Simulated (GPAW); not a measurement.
# How the plane-wave cutoff moves the magnetism of free-standing triangular Os monolayer, spacing 3.069 A, part 2 of 2

Two starts of free-standing triangular Os monolayer, spacing 3.069 A are run at each rung of the plane-wave cutoff. Which rung is enough?

GPAW 26.7.0; PBE; plane waves with GPAW's PAW setups, scalar-relativistic.

So far, largest spin moment in the augmentation sphere (μB): step 2 (rung 1 (250 eV), start ferro +) 1.79; step 4 (rung 2 (325 eV), start ferro +) 1.81; step 5 (rung 2 (325 eV), start antiferro q=(0,1/2,0) +-) 1.78; step 6 (rung 3 (400 eV), start ferro +) 1.82; step 7 (rung 3 (400 eV), start antiferro q=(0,1/2,0) +-) 1.78.

## (8) Rung 4 (500 eV), start ferro +

The input, order1.py:

```python
import json
import numpy as np
from ase import Atoms
from ase.parallel import paropen, parprint
from gpaw import GPAW

atoms = Atoms(['Os'],
    cell=[[3.069, 0.0, 0.0],
         [-1.5345, 2.657832, 0.0],
         [0.0, 0.0, 14.0]],
    scaled_positions=[[0.0, 0.0, 0.5]],
    pbc=True,
    magmoms=[1.0])
atoms.calc = GPAW(mode={'name': 'pw', 'ecut': 500},
    xc='PBE',
    kpts={'size': (10, 10, 1), 'gamma': True},
    occupations={'name': 'fermi-dirac', 'width': 0.05},
    convergence={'density': 1e-05, 'energy': 1e-05},
    maxiter=200,
    symmetry={'tolerance': 1e-4},
    txt='order1.txt')
e = atoms.get_potential_energy(force_consistent=True)
res = {'free_energy': e, 'energy_sigma0': atoms.get_potential_energy(), 'fermi_energy': atoms.calc.get_fermi_level()}
res['moments'] = atoms.get_magnetic_moments().tolist()
res['total'] = atoms.get_magnetic_moment()
parprint('site moments (muB):', np.round(res['moments'], 3))
parprint(f"total moment: {res['total']:.3f} muB")
parprint(f'free energy: {e:.6f} eV')
atoms.calc.write('order1.gpw')
with paropen('results.json', 'w') as f:
    json.dump(res, f)
```

Launch:

```
$ OMP_NUM_THREADS=1 python3 order1.py > order1.log
```

What it wrote:

```text
site moments (muB): [1.818]
total moment: 2.160 muB
free energy: -6.771053 eV

--- order1.txt ---
Input parameters:
  mode=PW(ecut=500),
  convergence={'density': 1e-05, 'energy': 1e-05},
  kpts=MonkhorstPack(size=(10, 10, 1), gamma=True),
  maxiter=200,
  occupations=Occupations(name='fermi-dirac', width=0.05),
  symmetry=Symmetry(tolerance=0.0001),
  xc=XC(name='PBE')

Diagonalizing LCAO Hamiltonian
[...]
|          3 |        -8.027 |     1.000 |        -7.670 |     1.000 |
|          4 |        -4.847 |     1.000 |        -3.172 |     1.000 |
[...]
|          8 |        -2.777 |     0.991 |        -1.109 |     0.000 |
|          9 |        -1.458 |     0.000 |        -0.834 |     0.000 |
|         10 |         2.152 |     0.000 |         2.273 |     0.000 |
|         11 |         3.187 |     0.000 |         3.271 |     0.000 |

No gap
No difference between direct/indirect transitions


[key lines of the parts left out:]
Free energy:      -6.771053
Converged in 15 steps
dipole moment: (-5.411633, -9.373223, -0.000004)  # |e|*Ang
Fermi level: -2.543
```

Wall time 14 s (1 MPI rank of Intel Xeon Platinum 8488C (Sapphire Rapids), shared host); peak memory 0.19 GiB.

Read from the output:

| Property | Result |
| --- | --- |
| magnetization | 2.160 μB |
| final state | ferromagnetic |
| largest moment | 1.818 μB |

The largest moment is that of rung 3, at 1.2 times its CPU time.

## (9) Rung 4 (500 eV), start antiferro q=(0,1/2,0) +-

The input, order2.py:

```python
import json
import numpy as np
from ase import Atoms
from ase.parallel import paropen, parprint
from gpaw import GPAW

atoms = Atoms(['Os', 'Os'],
    cell=[[3.069, 0.0, 0.0],
         [-3.069, 5.315664, 0.0],
         [0.0, 0.0, 14.0]],
    scaled_positions=[[0.0, 0.0, 0.5],
         [0.0, 0.5, 0.5]],
    pbc=True,
    magmoms=[1.0, -1.0])
atoms.calc = GPAW(mode={'name': 'pw', 'ecut': 500},
    xc='PBE',
    kpts={'size': (10, 5, 1), 'gamma': True},
    occupations={'name': 'fermi-dirac', 'width': 0.05},
    convergence={'density': 1e-05, 'energy': 1e-05},
    maxiter=200,
    symmetry={'tolerance': 1e-4},
    txt='order2.txt')
e = atoms.get_potential_energy(force_consistent=True)
res = {'free_energy': e, 'energy_sigma0': atoms.get_potential_energy(), 'fermi_energy': atoms.calc.get_fermi_level()}
res['moments'] = atoms.get_magnetic_moments().tolist()
res['total'] = atoms.get_magnetic_moment()
parprint('site moments (muB):', np.round(res['moments'], 3))
parprint(f"total moment: {res['total']:.3f} muB")
parprint(f'free energy: {e:.6f} eV')
atoms.calc.write('order2.gpw')
with paropen('results.json', 'w') as f:
    json.dump(res, f)
```

Launch:

```
$ OMP_NUM_THREADS=1 python3 order2.py > order2.log
```

What it wrote:

```text
site moments (muB): [ 1.785 -1.785]
total moment: 0.000 muB
free energy: -13.421450 eV

--- order2.txt ---
Input parameters:
  mode=PW(ecut=500),
  convergence={'density': 1e-05, 'energy': 1e-05},
  kpts=MonkhorstPack(size=(10, 5, 1), gamma=True),
  maxiter=200,
  occupations=Occupations(name='fermi-dirac', width=0.05),
  symmetry=Symmetry(tolerance=0.0001),
  xc=XC(name='PBE')

Diagonalizing LCAO Hamiltonian
[...]
|          7 |        -5.845 |     1.000 |        -5.845 |     1.000 |
|          8 |        -4.754 |     1.000 |        -4.754 |     1.000 |
[...]
|         17 |        -0.689 |     0.000 |        -0.689 |     0.000 |
|         18 |        -0.571 |     0.000 |        -0.571 |     0.000 |
|         19 |         2.216 |     0.000 |         2.217 |     0.000 |
|         20 |         2.367 |     0.000 |         2.367 |     0.000 |

No gap
No difference between direct/indirect transitions


[key lines of the parts left out:]
Free energy:     -13.421450
Converged in 17 steps
dipole moment: (-10.829286, -18.756876, -0.000008)  # |e|*Ang
Fermi level: -2.328
```

The job ended after 88 s (1 MPI rank; peak memory 0.35 GiB).

This step gave:

| Quantity | Value |
| --- | --- |
| magnetization | 0 μB |
| final state | antiferromagnetic |
| largest moment | 1.785 μB |

This start lies +60.3 meV a seeded atom from the first, a change of -0.1 meV since rung 3; its largest moment is 1.79 μB.

## (10) Rung 5 (650 eV), start ferro +

order1.py is the script of step 8 with these lines changed:

```diff
@@ -13,3 +13,3 @@
     magmoms=[1.0])
-atoms.calc = GPAW(mode={'name': 'pw', 'ecut': 500},
+atoms.calc = GPAW(mode={'name': 'pw', 'ecut': 650},
     xc='PBE',
```

Launch:

```
$ OMP_NUM_THREADS=1 python3 order1.py > order1.log
```

What it wrote:

```text
site moments (muB): [1.818]
total moment: 2.160 muB
free energy: -6.773374 eV

--- order1.txt ---
Input parameters:
  mode=PW(ecut=650),
  convergence={'density': 1e-05, 'energy': 1e-05},
  kpts=MonkhorstPack(size=(10, 10, 1), gamma=True),
  maxiter=200,
  occupations=Occupations(name='fermi-dirac', width=0.05),
  symmetry=Symmetry(tolerance=0.0001),
  xc=XC(name='PBE')

Diagonalizing LCAO Hamiltonian
[...]
|          3 |        -8.027 |     1.000 |        -7.670 |     1.000 |
|          4 |        -4.847 |     1.000 |        -3.171 |     1.000 |
[...]
|          8 |        -2.777 |     0.991 |        -1.109 |     0.000 |
|          9 |        -1.458 |     0.000 |        -0.834 |     0.000 |
|         10 |         2.153 |     0.000 |         2.273 |     0.000 |
|         11 |         3.186 |     0.000 |         3.270 |     0.000 |

No gap
No difference between direct/indirect transitions


[key lines of the parts left out:]
Free energy:      -6.773374
Converged in 14 steps
dipole moment: (-5.412029, -9.373909, -0.000004)  # |e|*Ang
Fermi level: -2.543
```

Elapsed: 19 s, on 1 MPI rank; peak memory 0.24 GiB.

Numbers from this step:

```
magnetization  : 2.160 μB
final state    : ferromagnetic
largest moment : 1.818 μB
```

The largest moment is that of rung 4, at 1.4 times its CPU time.

## (11) Rung 5 (650 eV), start antiferro q=(0,1/2,0) +-

order2.py is the script of step 9 with these lines changed:

```diff
@@ -14,3 +14,3 @@
     magmoms=[1.0, -1.0])
-atoms.calc = GPAW(mode={'name': 'pw', 'ecut': 500},
+atoms.calc = GPAW(mode={'name': 'pw', 'ecut': 650},
     xc='PBE',
```

Launch:

```
$ OMP_NUM_THREADS=1 python3 order2.py > order2.log
```

What it wrote:

```text
site moments (muB): [ 1.785 -1.785]
total moment: -0.000 muB
free energy: -13.426233 eV

--- order2.txt ---
Input parameters:
  mode=PW(ecut=650),
  convergence={'density': 1e-05, 'energy': 1e-05},
  kpts=MonkhorstPack(size=(10, 5, 1), gamma=True),
  maxiter=200,
  occupations=Occupations(name='fermi-dirac', width=0.05),
  symmetry=Symmetry(tolerance=0.0001),
  xc=XC(name='PBE')

Diagonalizing LCAO Hamiltonian
[...]
|          7 |        -5.844 |     1.000 |        -5.844 |     1.000 |
|          8 |        -4.754 |     1.000 |        -4.754 |     1.000 |
[...]
|         17 |        -0.688 |     0.000 |        -0.688 |     0.000 |
|         18 |        -0.572 |     0.000 |        -0.572 |     0.000 |
|         19 |         2.216 |     0.000 |         2.217 |     0.000 |
|         20 |         2.367 |     0.000 |         2.367 |     0.000 |

No gap
No difference between direct/indirect transitions


[key lines of the parts left out:]
Free energy:     -13.426233
Converged in 17 steps
dipole moment: (-10.830069, -18.758233, -0.000008)  # |e|*Ang
Fermi level: -2.328
```

Run time: 2.5 min. Hardware: 1 MPI rank; peak memory 0.49 GiB.

Read from the output:

| Property | Result |
| --- | --- |
| magnetization | 0 μB |
| final state | antiferromagnetic |
| largest moment | 1.785 μB |

This start lies +60.3 meV a seeded atom from the first, a change of -0.1 meV since rung 4; its largest moment is 1.79 μB.

## (12) Rung 6 (800 eV), start ferro +

order1.py is the script of step 10 with these lines changed:

```diff
@@ -13,3 +13,3 @@
     magmoms=[1.0])
-atoms.calc = GPAW(mode={'name': 'pw', 'ecut': 650},
+atoms.calc = GPAW(mode={'name': 'pw', 'ecut': 800},
     xc='PBE',
```

Launch:

```
$ OMP_NUM_THREADS=1 python3 order1.py > order1.log
```

What it wrote:

```text
site moments (muB): [1.818]
total moment: 2.160 muB
free energy: -6.773405 eV

--- order1.txt ---
Input parameters:
  mode=PW(ecut=800),
  convergence={'density': 1e-05, 'energy': 1e-05},
  kpts=MonkhorstPack(size=(10, 10, 1), gamma=True),
  maxiter=200,
  occupations=Occupations(name='fermi-dirac', width=0.05),
  symmetry=Symmetry(tolerance=0.0001),
  xc=XC(name='PBE')

Diagonalizing LCAO Hamiltonian
[...]
|          3 |        -8.027 |     1.000 |        -7.670 |     1.000 |
|          4 |        -4.847 |     1.000 |        -3.171 |     1.000 |
[...]
|          8 |        -2.777 |     0.991 |        -1.109 |     0.000 |
|          9 |        -1.458 |     0.000 |        -0.834 |     0.000 |
|         10 |         2.153 |     0.000 |         2.272 |     0.000 |
|         11 |         3.186 |     0.000 |         3.269 |     0.000 |

No gap
No difference between direct/indirect transitions


[key lines of the parts left out:]
Free energy:      -6.773405
Converged in 14 steps
dipole moment: (-5.412038, -9.373925, -0.000004)  # |e|*Ang
Fermi level: -2.543
```

Wall time 34 s (1 MPI rank); peak memory 0.28 GiB.

Read from the output:

```yaml
magnetization: 2.160 μB
final_state: ferromagnetic
largest_moment: 1.818 μB
```

The largest moment is that of rung 5, at 1.7 times its CPU time.

## (13) Rung 6 (800 eV), start antiferro q=(0,1/2,0) +-

order2.py is the script of step 11 with these lines changed:

```diff
@@ -14,3 +14,3 @@
     magmoms=[1.0, -1.0])
-atoms.calc = GPAW(mode={'name': 'pw', 'ecut': 650},
+atoms.calc = GPAW(mode={'name': 'pw', 'ecut': 800},
     xc='PBE',
```

Launch:

```
$ OMP_NUM_THREADS=1 python3 order2.py > order2.log
```

What it wrote:

```text
site moments (muB): [ 1.785 -1.785]
total moment: -0.000 muB
free energy: -13.426327 eV

--- order2.txt ---
Input parameters:
  mode=PW(ecut=800),
  convergence={'density': 1e-05, 'energy': 1e-05},
  kpts=MonkhorstPack(size=(10, 5, 1), gamma=True),
  maxiter=200,
  occupations=Occupations(name='fermi-dirac', width=0.05),
  symmetry=Symmetry(tolerance=0.0001),
  xc=XC(name='PBE')

Diagonalizing LCAO Hamiltonian
[...]
|          7 |        -5.844 |     1.000 |        -5.844 |     1.000 |
|          8 |        -4.754 |     1.000 |        -4.754 |     1.000 |
[...]
|         17 |        -0.688 |     0.000 |        -0.688 |     0.000 |
|         18 |        -0.572 |     0.000 |        -0.572 |     0.000 |
|         19 |         2.217 |     0.000 |         2.217 |     0.000 |
|         20 |         2.367 |     0.000 |         2.367 |     0.000 |

No gap
No difference between direct/indirect transitions


[key lines of the parts left out:]
Free energy:     -13.426327
Converged in 17 steps
dipole moment: (-10.830084, -18.758259, -0.000008)  # |e|*Ang
Fermi level: -2.327
```

The job ended after 3.6 min (1 MPI rank; peak memory 0.61 GiB).

This step gave:

```yaml
magnetization: 0 μB
final_state: antiferromagnetic
largest_moment: 1.785 μB
```

This start lies +60.2 meV a seeded atom from the first, a change of -0.0 meV since rung 5; its largest moment is 1.79 μB.

## (14) Another try

An input with a fault is tried, to see how the program answers.

The input, run.py:

```python
import json
import numpy as np
from ase import Atoms
from ase.parallel import paropen, parprint
from gpaw import GPAW

atoms = Atoms(['Os'],
    cell=[[3.069, 0.0, 0.0],
         [-1.5345, 2.657832, 0.0],
         [0.0, 0.0, 14.0]],
    scaled_positions=[[0.0, 0.0, 0.5]],
    pbc=True,
    magmoms=[1.0])
atoms.calc = GPAW(mode={'name': 'pw', 'ecut': 550},
    xc='PBE',
    kpts={'size': (10, 10, 1), 'gamma': True},
    occupations={'name': 'fermi-dirac', 'width': 0.05},
    convergence={'density': 1e-05, 'energy': 1e-05},
    maxiter=2,
    symmetry={'tolerance': 1e-4},
    txt='run.txt')
e = atoms.get_potential_energy(force_consistent=True)
res = {'free_energy': e, 'energy_sigma0': atoms.get_potential_energy(), 'fermi_energy': atoms.calc.get_fermi_level()}
res['moments'] = atoms.get_magnetic_moments().tolist()
res['total'] = atoms.get_magnetic_moment()
parprint('site moments (muB):', np.round(res['moments'], 3))
parprint(f"total moment: {res['total']:.3f} muB")
parprint(f'free energy: {e:.6f} eV')
atoms.calc.write('run.gpw')
with paropen('results.json', 'w') as f:
    json.dump(res, f)
```

Launch:

```
$ OMP_NUM_THREADS=1 python3 run.py > run.log
```

What it wrote:

```text
gpaw.KohnShamConvergenceError

--- run.txt ---
Input parameters:
  mode=PW(ecut=550),
  convergence={'density': 1e-05, 'energy': 1e-05},
  kpts=MonkhorstPack(size=(10, 10, 1), gamma=True),
  maxiter=2,
  occupations=Occupations(name='fermi-dirac', width=0.05),
  symmetry=Symmetry(tolerance=0.0001),
  xc=XC(name='PBE')

Diagonalizing LCAO Hamiltonian
Converting LCAO to pw mode

       Os

Atoms  # Å, Bohr magnetons
|   | symbol |        x |        y |        z |    initial magnetic moments |
|---|--------|----------|----------|----------|-----------------------------|
| 0 |     Os | 0.000000 | 0.000000 | 7.000000 | ( 0.0000,  0.0000,  1.0000) |

Number of symmetries: 24

BZ-sampling:
  Number of BZ points: 100
  Number of IBZ points: 14

  Monkhorst-Pack size: [10, 10, 1]
  Monkhorst-Pack shift: [0.05, 0.05, 0.0]

Plane wave coefficients: 3366
Cutoff: 550.0 eV

Spin-components: 2 (collinear spins)
Bands:           12
Projectors:      6
Spin-degeneracy: 1
Datatype:        complex128

Parallelization:
  kpt:    1
  domain: 1
  band:   1

Density:
  Valence electrons: 14.0
  Components: 2
  Grid points: [18 18 80]
  Charge: 0.0  # |e|

Potential:
  Grid points: [18 18 80]

[... setups left out ...]
Reference energy: -468923.957039  # eV

convergence criteria:
- Maximum integral of absolute [dens]ity change: 1e-05 electrons / valence electron
- Maximum [total energy] change in last 3 cyles: 1e-05 eV / valence electron
- Maximum integral of absolute [eigenst]ate change: 4e-08 eV^2 / valence electron
maximum number of iterations: 2

SCF iterations
|iter     |      energy | eigst |  dens |  magmom |
|---------|-------------|-------|-------|---------|
|iter:   1|       0s |   -6.504600 | +0.07 |       |  +1.0009|
|iter:   2|       1s |   -6.516411 | -1.67 | -1.11 |  +1.0080|
```

Elapsed: 5.7 s, on 1 MPI rank; peak memory 0.21 GiB.

No converged result was reached; the numbers in the log don't describe the system.

The fault put into the input: too few SCF iterations.

The limit on cycles came before convergence; raising it mends this.

## (15) Side by side

Ladder, by row:

| rung | cutoff (eV) | state from the first start | state from the second start | second less first (meV a seeded atom) | moment, first (μB) | moment, second (μB) | CPU time (s) |
| --- | --- | --- | --- | --- | --- | --- | --- |
| 1 | 250 | ferromagnetic | antiferromagnetic | 59.49 | 1.79 | 1.767 | 48.03 |
| 2 | 325 | ferromagnetic | antiferromagnetic | 60.21 | 1.808 | 1.78 | 70.76 |
| 3 | 400 | ferromagnetic | antiferromagnetic | 60.43 | 1.818 | 1.785 | 85.83 |
| 4 | 500 | ferromagnetic | antiferromagnetic | 60.33 | 1.818 | 1.785 | 102.4 |
| 5 | 650 | ferromagnetic | antiferromagnetic | 60.26 | 1.818 | 1.785 | 166.2 |
| 6 | 800 | ferromagnetic | antiferromagnetic | 60.24 | 1.818 | 1.785 | 248.4 |

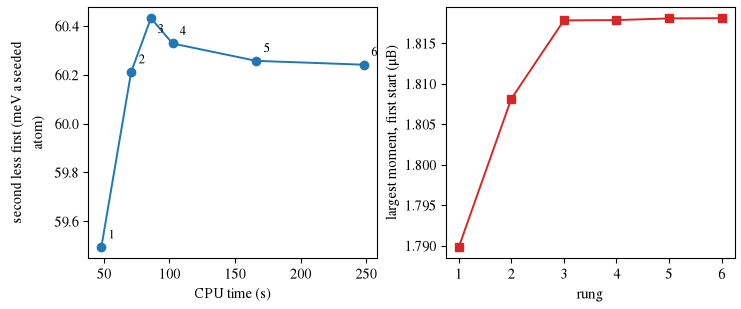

Result against cost, rungs numbered as in the table, and the moment by rung.

## (16) What came out

```
range of the moment in the table, first start             : 1.79 to 1.82 μB
range of CPU time                                         : 48 s to 4.1 min
range of the energy difference                            : 59.5 to 60.4 meV a seeded atom
first rung from which all stay within 3.0 meV of the last : 1
```

From rung 1 on the result stays within 0.75 meV of the last rung, inside the margin of 3.0 meV set for it, at 19 % of the last rung's cost. The first start ends lower on every rung of the table; whether functional and cell give the true order is another question.

[Logs and program files are shortened in this print: banners, set-up blocks, solver, clock and traceback lines can be left out without a mark of their own.]

[Logs are printed without paths, hosts, clocks, repeated set-up lines and the standing remarks that a program may print on its own settings, such as how far it seeks lower states.]

[Hosts, paths, dates, database ids (printed as entryN), source tags and the programs' standing remarks are cut or masked in the printed files.]

[Where a cell is said to come from a database of computed structures, the database is the Materials Project.]
